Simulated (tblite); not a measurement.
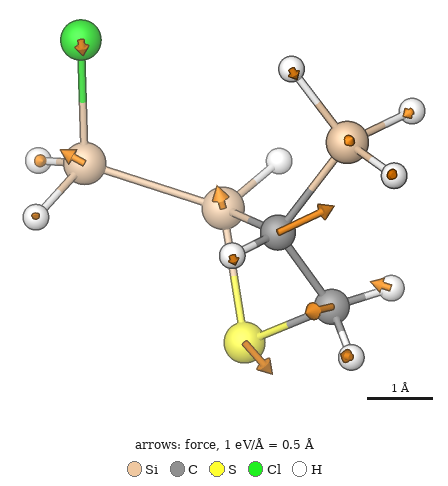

Starting geometry of C2H9ClSSi3 with the computed forces as orange arrows. The picture is a ball-and-stick view, seen at a tilt.

All numbers below come from GFN2-xTB geometry optimisation, gas phase (tblite 0.8.0). 

Is this structure relaxed? If not, where do the atoms go?

It isn't relaxed: the largest force vector, on a C atom, is 2.08 eV/Å. The final displacements have little in common with the starting forces (cosine between the two patterns 0.18). After 74 geometry steps the energy has fallen by 0.422 eV. The atom that moves furthest after the best rigid fit is an H atom (0.70 Å). Largest moves by element: H 0.70 Å, S 0.63 Å, Cl 0.58 Å, Si 0.32 Å, C 0.21 Å. Among the contacts that change: S–Si 2.112 → 2.165 Å, Si–Si 2.266 → 2.307 Å, C–C 1.571 → 1.531 Å, Cl–Si 2.055 → 2.022 Å. Bond angles that change, for instance: C–C–S 95.5° → 103.4°, C–Si–Si 113.1° → 119.3°, S–C–H 113.3° → 107.8°. Among other motions, torsion angles change about C–C by about 25°, C–S by about 25°, C–Si by about 25°. Cost: 1.5 s on 1 thread of Arm Neoverse N1, with other jobs on the host.
